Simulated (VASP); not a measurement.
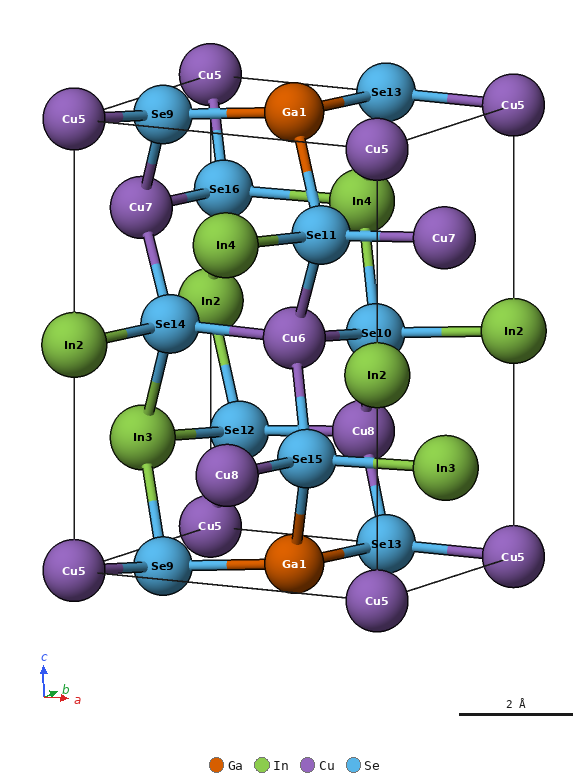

Fig. 1: The starting structure (ball-and-stick view of the cell of the calculation, seen slightly off an axis; atoms are numbered from 1 in the order of the input). An atom can appear more than once, as a periodic image.

Geometry relaxation, with input and output: In3GaCu4Se8 (part 1 of 3)

- system: In3GaCu4Se8 (16 atoms in the cell)
- method: Kohn-Sham DFT of a periodic cell, PBEsol, VASP PAW PBE potentials, recommended, no spin polarisation (VASP 6.6.1)

The structure was built on a prototype by a generator; it need not be a known phase.

### OSZICAR
```
N       E                     dE             d eps       ncg     rms          rms(c)
DAV:   1     0.170650938562E+04    0.17065E+04   -0.65140E+04  8192   0.223E+03
DAV:   2     0.308641150242E+03   -0.13979E+04   -0.13526E+04  8084   0.606E+02
DAV:   3    -0.293162942611E+02   -0.33796E+03   -0.32001E+03  9220   0.275E+02
DAV:   4    -0.694858221051E+02   -0.40170E+02   -0.39250E+02 11400   0.937E+01
DAV:   5    -0.711542736076E+02   -0.16685E+01   -0.16455E+01 12176   0.220E+01    0.198E+01
DAV:   6    -0.715902366197E+02   -0.43596E+00   -0.75396E+01 11176   0.106E+02    0.141E+01
DAV:   7    -0.667492557465E+02    0.48410E+01   -0.20665E+01 11656   0.791E+01    0.579E+00
DAV:   8    -0.674196863912E+02   -0.67043E+00   -0.10621E+01 13568   0.294E+01    0.539E+00
DAV:   9    -0.670396624677E+02    0.38002E+00   -0.28184E+00 11544   0.227E+01    0.119E+00
DAV:  10    -0.670550230401E+02   -0.15361E-01   -0.23732E-01 11800   0.769E+00    0.920E-01
DAV:  11    -0.670517452839E+02    0.32778E-02   -0.60499E-02 11464   0.474E+00    0.563E-01
DAV:  12    -0.670494280386E+02    0.23172E-02   -0.33165E-02 12408   0.293E+00    0.153E-01
DAV:  13    -0.670497481525E+02   -0.32011E-03   -0.66411E-03 12144   0.651E-01    0.112E-01
DAV:  14    -0.670496575675E+02    0.90585E-04   -0.91383E-04 12224   0.396E-01    0.698E-02
DAV:  15    -0.670496319326E+02    0.25635E-04   -0.32036E-04 12112   0.206E-01    0.352E-02
DAV:  16    -0.670496273159E+02    0.46167E-05   -0.13595E-04 11872   0.183E-01    0.125E-02
DAV:  17    -0.670496275675E+02   -0.25156E-06   -0.34195E-05 11792   0.962E-02    0.490E-03
DAV:  18    -0.670496279732E+02   -0.40568E-06   -0.60146E-06 11808   0.194E-02    0.359E-03
DAV:  19    -0.670496279212E+02    0.51905E-07   -0.11352E-06  8136   0.217E-02    0.142E-03
DAV:  20    -0.670496279636E+02   -0.42379E-07   -0.36355E-07  6480   0.902E-03
   1 F= -.67049628E+02 E0= -.67049475E+02  d E =-.670496E+02
       N       E                     dE             d eps       ncg     rms          rms(c)
DAV:   1    -0.670496504133E+02   -0.22492E-04   -0.29291E-03 10026   0.218E-01    0.376E-02
DAV:   2    -0.670496522913E+02   -0.18780E-05   -0.24125E-04 12624   0.163E-01    0.185E-02
DAV:   3    -0.670496468690E+02    0.54223E-05   -0.44091E-05 12568   0.103E-01    0.130E-02
DAV:   4    -0.670496438898E+02    0.29792E-05   -0.76770E-06 12048   0.388E-02    0.610E-03
DAV:   5    -0.670496432568E+02    0.63294E-06   -0.33678E-06 12824   0.226E-02    0.275E-03
DAV:   6    -0.670496432157E+02    0.41129E-07   -0.89052E-07  9552   0.190E-02
   2 F= -.67049643E+02 E0= -.67049490E+02  d E =-.152521E-04
```

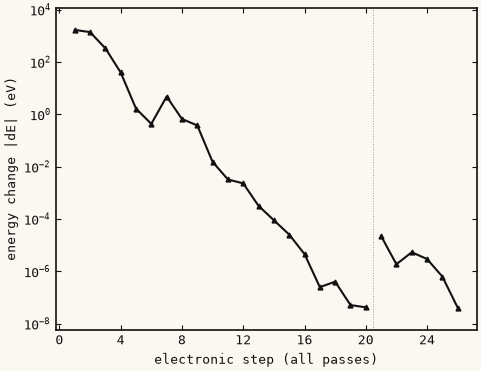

Fig. 2: Convergence of the self-consistent field: energy change |dE| against the electronic step. Each stretch between dotted lines is the SCF of one geometry step of a relaxation. The 2 ionic steps take 6 to 20 electronic steps each. The density is held fixed in the first few steps, and dE rises again when its update begins.

### Parts of OUTCAR
```
PREC = Accurate
   ENCUT = 600
   EDIFF = 1E-7
   ISMEAR = 0
   LREAL = False
   LASPH = True
   NELM = 80
   ISIF = 3
   GGA = PS
   IBRION = 2
   NSW = 90
   EDIFFG = -0.005

 ion  position               nearest neighbor table
   1  0.501  0.499  0.000-  11 2.46  15 2.46  13 2.46   9 2.46
   2  1.000  0.000  0.500-  12 2.60  16 2.60  14 2.60  10 2.60
   3  0.000  0.500  0.246-  12 2.60  14 2.61   9 2.62  15 2.63
   4  0.500  1.000  0.754-  16 2.60  10 2.61  13 2.62  11 2.63
   5  0.998  0.002  0.000-  12 2.38  16 2.38  13 2.39   9 2.39
   6  0.502  0.498  0.500-  10 2.41  14 2.41  11 2.42  15 2.42
   7  0.997  0.497  0.755-  16 2.39  14 2.39   9 2.39  11 2.40
   8  0.503  0.003  0.245-  12 2.39  10 2.39  13 2.39  15 2.40
   9  0.129  0.363  0.983-   7 2.39   5 2.39   1 2.46   3 2.62
  10  0.607  0.861  0.483-   8 2.39   6 2.41   2 2.60   4 2.61
  11  0.636  0.397  0.747-   7 2.40   6 2.42   1 2.46   4 2.63
  12  0.143  0.893  0.233-   5 2.38   8 2.39   2 2.60   3 2.60
  13  0.637  0.871  0.017-   8 2.39   5 2.39   1 2.46   4 2.62
  14  0.139  0.393  0.517-   7 2.39   6 2.41   2 2.60   3 2.61
  15  0.603  0.364  0.253-   8 2.40   6 2.42   1 2.46   3 2.63
  16  0.107  0.857  0.767-   5 2.38   7 2.39   2 2.60   4 2.60

  LATTYP: Found a base centered monoclinic cell.
 ALAT       =     8.0846133478
 B/A-ratio  =     1.4219094679
 C/A-ratio  =     1.0001919176
 COS(beta)  =    -0.0002455049

  Lattice vectors:

 A1 = (   2.8579917465,   2.8586931320,  -5.7477941319)
 A2 = (   2.8579917465,   2.8586931320,   5.7477941319)
 A3 = (   5.7170797874,  -5.7184842340,   0.0000000000)

Analysis of symmetry for initial positions (statically):
=====================================================================
 Subroutine PRICEL returns:
 Original cell was already a primitive cell.

 Routine SETGRP: Setting up the symmetry group for a
 base centered monoclinic supercell.

 Subroutine GETGRP returns: Found  2 space group operations
 (whereof  2 operations were pure point group operations)
 out of a pool of  4 trial point group operations.

The static configuration has the point symmetry C_2 .

Analysis of symmetry for dynamics (positions and initial velocities):
=====================================================================
 Subroutine PRICEL returns:
 Original cell was already a primitive cell.

 Routine SETGRP: Setting up the symmetry group for a
 base centered monoclinic supercell.

 Subroutine GETGRP returns: Found  2 space group operations
 (whereof  2 operations were pure point group operations)
 out of a pool of  4 trial point group operations.

The dynamic configuration has the point symmetry C_2 .

 Subroutine INISYM returns: Found  2 space group operations
 (whereof  2 operations are pure point group operations),
 and found     1 'primitive' translations

----------------------------------------------------------------------------------------

                                     Primitive cell

  volume of cell :     375.7535

  direct lattice vectors                    reciprocal lattice vectors
     2.857991747  2.858693132 -5.747794132     0.087474021  0.087452538 -0.086989894
     2.857991747  2.858693132  5.747794132     0.087474021  0.087452538  0.086989894
     5.717079787 -5.718484234  0.000000000     0.087457226 -0.087435768  0.000000000

  length of vectors
     7.026904057  7.026904057  8.086164927     0.151218029  0.151218029  0.123668023

  position of ions in fractional coordinates (direct lattice)
     0.500786615  0.499213385  1.000000000
     0.999623968  0.000376032  0.500000000
     0.000466737  0.500291239  0.245859642
     0.499708761  0.999533263  0.754140358
     0.998007246  0.001992754  1.000000000
     0.501521295  0.498478705  0.500000000
     0.997299493  0.497113876  0.755447075
     0.502886124  0.002700507  0.244552925
     0.129013254  0.363184124  0.983203868
     0.606555417  0.861128153  0.482763178
     0.635765629  0.396704611  0.747081847
     0.142617486  0.893235137  0.232560500
     0.636815876  0.870986746  0.016796132
     0.138871847  0.393444583  0.517236822
     0.603295389  0.364234371  0.252918153
     0.106764863  0.857382514  0.767439500

  ion indices of the primitive-cell ions
   primitive index   ion index
                 1           1
                 2           2
                 3           3
                 4           4
                 5           5
                 6           6
                 7           7
                 8           8
                 9           9
                10          10
                11          11
                12          12
                13          13
                14          14
                15          15
                16          16

----------------------------------------------------------------------------------------

 KPOINTS: regular mesh

Automatic generation of k-mesh.
 Grid dimensions read from file:
 generate k-points for:    6    6    4

 Generating k-lattice:

  Cartesian coordinates                     Fractional coordinates (reciprocal lattice)
     0.014579004  0.014575423 -0.014498316     0.166666667  0.000000000  0.000000000
     0.014579004  0.014575423  0.014498316     0.000000000  0.166666667  0.000000000
     0.021864306 -0.021858942  0.000000000    -0.000000000 -0.000000000  0.250000000

  Length of vectors
     0.025203005  0.025203005  0.030917006

  Shift w.r.t. Gamma in fractional coordinates (k-lattice)
     0.000000000  0.000000000  0.000000000

 Subroutine IBZKPT returns following result:
 ===========================================

 Found     47 irreducible k-points:

 Following reciprocal coordinates:
            Coordinates               Weight
  0.000000  0.000000  0.000000      1.000000
  0.166667  0.000000  0.000000      4.000000
  0.333333  0.000000  0.000000      4.000000
  0.500000  0.000000  0.000000      2.000000
  0.166667  0.166667  0.000000      2.000000
  0.333333  0.166667  0.000000      4.000000
  0.500000  0.166667 -0.000000      4.000000
 -0.333333  0.166667  0.000000      4.000000
 -0.166667  0.166667  0.000000      2.000000
  0.333333  0.333333  0.000000      2.000000
  0.500000  0.333333  0.000000      4.000000
 -0.333333  0.333333  0.000000      2.000000
  0.500000  0.500000  0.000000      1.000000
  0.000000  0.000000  0.250000      2.000000
  0.166667  0.000000  0.250000      4.000000
  0.333333  0.000000  0.250000      4.000000
  0.500000  0.000000  0.250000      4.000000
 -0.333333 -0.000000  0.250000      4.000000
 -0.166667 -0.000000  0.250000      4.000000
  0.166667  0.166667  0.250000      2.000000
  0.333333  0.166667  0.250000      4.000000
  0.500000  0.166667  0.250000      4.000000
 -0.333333  0.166667  0.250000      4.000000
 -0.166667  0.166667  0.250000      4.000000
 [... further k-points ...]
   k-points           NKPTS =     47   k-points in BZ     NKDIM =     47   number of bands    NBANDS=     86
   number of dos      NEDOS =    301   number of ions     NIONS =     16
   total plane-waves  NPLWV = 219520
   dimension x,y,z NGX =    56 NGY =   56 NGZ =   70
   dimension x,y,z NGXF=   112 NGYF=  112 NGZF=  140
   ions per type =               1   3   4   8
   NGX,Y,Z   is equivalent  to a cutoff of  13.25, 13.25, 14.39 a.u.
   NGXF,Y,Z  is equivalent  to a cutoff of  26.50, 26.50, 28.78 a.u.
 SYSTEM =  unknown system
   PREC   = accura    normal or accurate (medium, high low for compatibility)
   ISTART =      0    job   : 0-new  1-cont  2-samecut
   ICHARG =      2    charge: 1-file 2-atom 10-const
   ISPIN  =      1    spin polarized calculation?
   LNONCOLLINEAR =      F non collinear calculations
   LSORBIT =      F    spin-orbit coupling
   LASPH  =      T    aspherical Exc in radial PAW
   ENCUT  =  600.0 eV  44.10 Ry    6.64 a.u.  14.03 14.03 16.15*2*pi/ulx,y,z
   NELM   =     80;   NELMIN=  2; NELMDL= -5     # of ELM steps
   EDIFF  = 0.1E-06   stopping-criterion for ELM
   LREAL  =      F    real-space projection
   EDIFFG = -.5E-02   stopping-criterion for IOM
   NSW    =     90    number of steps for IOM
   IBRION =      2    ionic relax: 0-MD 1-quasi-New 2-CG
   NFREE  =      1    steps in history (QN), initial steepest desc. (CG)
   ISIF   =      3    stress and relaxation
   ISYM   =      2    0-nonsym 1-usesym 2-fastsym
   POTIM  = 0.5000    time-step for ionic-motion
   TEBEG  =    0.0;   TEEND  =   0.0 temperature during run
   PSTRESS=    0.0 pullay stress
   NELECT =     144.0000    total number of electrons
   NUPDOWN=      -1.0000    fix difference up-down
   EMIN   =  10.00;   EMAX   =-10.00  energy-range for DOS
   EFERMI =   0.00;   METHOD = LEGACY
   ISMEAR =     0;   SIGMA  =   0.03  broadening in eV -4-tet -1-fermi 0-gaus
   EFERMI_NEDOS =   21; number of points for ismear=-14 and -15
   IALGO  =     38    algorithm
   IMIX   =      4    mixing-type and parameters
     AMIX     =   0.40;   BMIX     =  1.00
     AMIX_MAG =   1.60;   BMIX_MAG =  1.00
  volume/ion in A,a.u.               =      23.48       158.48
  Fermi-wavevector in a.u.,A,eV,Ry     =   1.189126  2.247123 19.238928  1.414021
  Thomas-Fermi vector in A             =   2.325241
   LORBIT       =      0    0 simple, 1 ext, 2 COOP (PROOUT), +10 PAW based schemes
   GGA     = PS    functional components
   LHFCALC =     F    Hartree Fock is set to
   AEXX    =    0.0000 exact exchange contribution
   IVDW    =     0    specifies the selected vdW correction
   LEPSILON=     F    determine dielectric tensor
   LRPA    =     F    only Hartree local field effects (RPA)
 conjugate gradient relaxation of ions
 non-spin polarized calculation
 Gauss-broadening in eV      SIGMA  =   0.03
  energy-cutoff  :      600.00
  volume of cell :      375.75
 maximum number of plane-waves:     12604
   NGX = 29   NGY = 29   NGZ = 33

--------------------------------------- Ionic step        1  -------------------------------------------

 number of electron     144.0000024 magnetization

 Free energy of the ion-electron system (eV)
  ---------------------------------------------------
  ext. energy  EPLUGINS =         0.00000000
  ---------------------------------------------------
  free energy    TOTEN  =       -67.04962796 eV

  energy without entropy =      -67.04932237  energy(sigma->0) =      -67.04947517

------------------------ aborting loop because EDIFF is reached ----------------------------------------

  FORCE on cell =-STRESS in cart. coord.  units (eV):
  Direction    XX          YY          ZZ          XY          YZ          ZX
  --------------------------------------------------------------------------------------
  -------------------------------------------------------------------------------------
  Total        0.0155747      0.0058153     -0.0042307     -0.0303460      0.0000000      0.0000000
  in kB        0.0664092      0.0247958     -0.0180393     -0.1293924      0.0000000      0.0000000
  external PRESSURE =       0.0243886 kB  Pullay stress =       0.0000000 kB

 VOLUME and BASIS-vectors are now :
```

Timing: the PBEsol cell relaxation behind this (16 atoms in its input) took 18 min (wall time) on 8 MPI ranks of Intel Xeon Platinum 8488C (Sapphire Rapids). Launch command: `mpirun -np 8 vasp_std > vasp.out`. The host was shared with other jobs.
